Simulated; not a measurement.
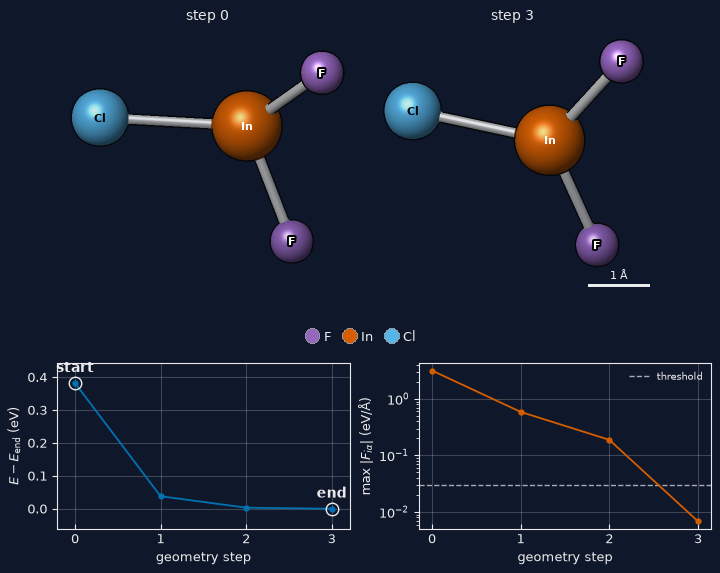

First and last geometry of a relaxation of InClF$_{2}$ (coarse preliminary run), with the history of the run. A ball-and-stick model, seen from a free direction.

The start comes from a force field.

Computed with RKS PBE-D4/def2-SVP.

The input:
```yaml
crystal:
  periodic: [false, false, false]
  atoms:
    - {symbol: F, position_ang: [0.666900, 0.617200, 1.682200]}
    - {symbol: In, position_ang: [-0.163900, -0.260500, 0.033700]}
    - {symbol: F, position_ang: [0.986400, -1.688300, -0.388500]}
    - {symbol: Cl, position_ang: [-1.433900, 1.271300, -1.347700]}
basis:
  gaussian: {orbitals: def2-SVP}
hamiltonian: {xc: pbe, dispersion: d4}
relax: {f_tol: 0.03, max_steps: 200}
```

Read the history and describe the run.

Answer. It converged. The largest move after the best rigid fit is that of In2, 0.31 Å. Largest moves by element: In 0.31 Å, F 0.21 Å, Cl 0.17 Å. Among the contacts that change: In2–Cl4 2.422 → 2.332 Å, F1–In2 2.044 → 1.960 Å, In2–F3 1.882 → 1.961 Å. Among the angles between lasting bonds that change: F1–In2–F3 105.0° → 117.6°, F3–In2–Cl4 132.3° → 121.2°, F1–In2–Cl4 113.7° → 121.1°. Over 3 geometry steps the energy falls by 0.382 eV. Largest force component: 3.2 eV/Å at the start, 0.0068 eV/Å at the end.

```csv
step,"E − E(0), eV","largest force component, eV/Å"
0,0.0000,3.1830
1,-0.3440,0.5904
2,-0.3787,0.1891
3,-0.3819,0.0068
```

Timing: the run behind this (4 atoms in its input) took 4.1 s (wall time) on 2 threads (processor not recorded). The program was a development build.
